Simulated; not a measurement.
# Bond angles in 67P₂O₅–20BaO–13Al₂O₃ (mol %) glass

A 67P₂O₅–20BaO–13Al₂O₃ (mol %) glass at 2.78 g/cm³. 86 atoms were melted at 4000 K with the pair potential of Pedone and co-workers (2006) and cooled to 300 K at 20 K/ps. After that cell and atoms were relaxed with PBEsol.

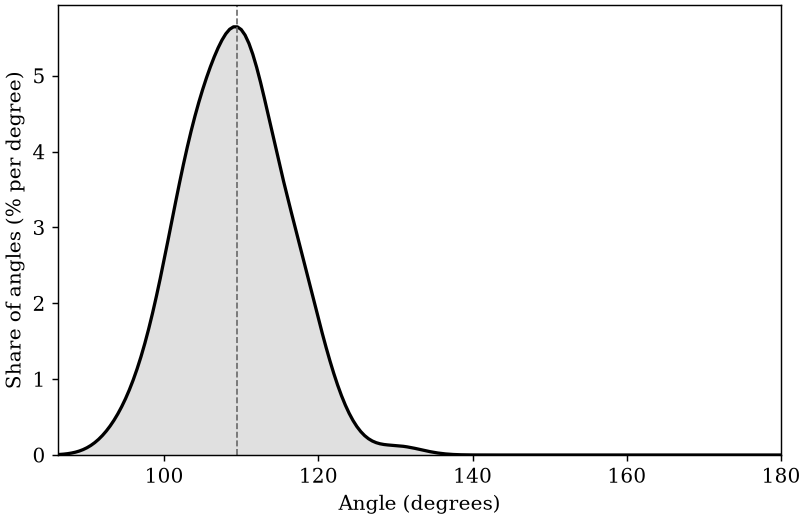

The O–P–O angles average 109.2° with a standard deviation of 6.4°; every P atom has four neighbours, and a regular tetrahedron has 109.5° (dashed). The curve is smoothed by 3°.

Values given without a source come from calculations.

Run time: 9.7 min on 4 threads of Arm Neoverse V1, shared host (cell relaxation, PBEsol, Ba3Al4P20O59, 86 atoms, k-mesh 1×1×1, cutoff 420 eV).
